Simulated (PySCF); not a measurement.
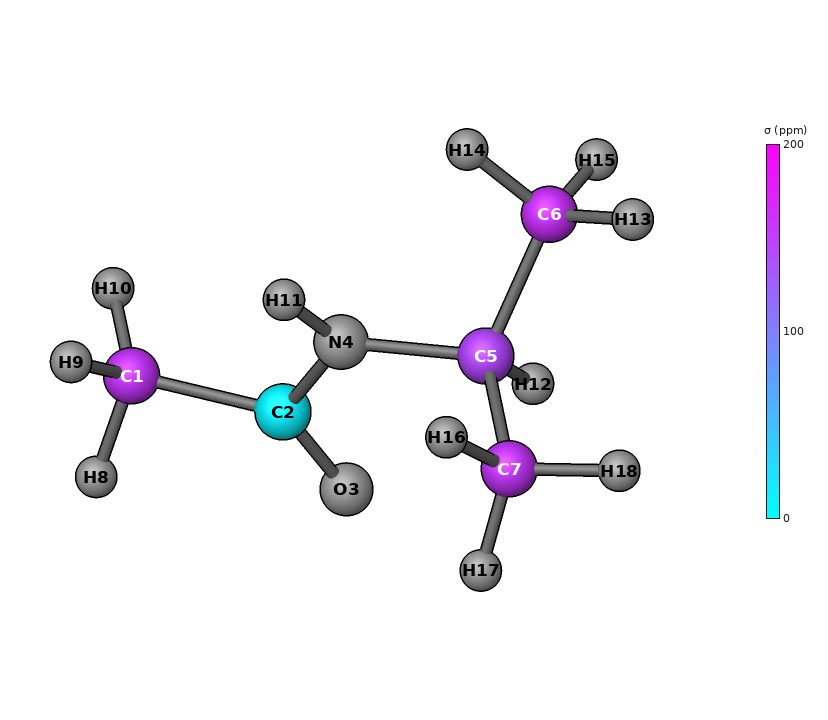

Atoms are coloured by their isotropic NMR shieldings (C only, the others grey). Geometry: a frame of a GFN2-xTB molecular-dynamics simulation, not a minimum. Properties computed with GIAO PBE0/pcSseg-1 NMR shielding, non-relativistic, gas phase (PySCF 2.14.0).

Which C atom is the most shielded (lowest chemical shift)?

C6 (159.5 ppm).

Which C atom is the least shielded (highest chemical shift)?

C2 (9.6 ppm).

How wide is the range of C shifts?

149.9 ppm.

List the isotropic NMR shieldings of the C atoms.

```csv
atom,σ (ppm)
C1,157.0
C2,9.6
C5,142.5
C6,159.5
C7,155.5
```

Cost: the PBE0/pcSseg-1 NMR shielding run behind this (18 atoms in its input) needed 79 s (wall time) on one thread (processor not recorded).
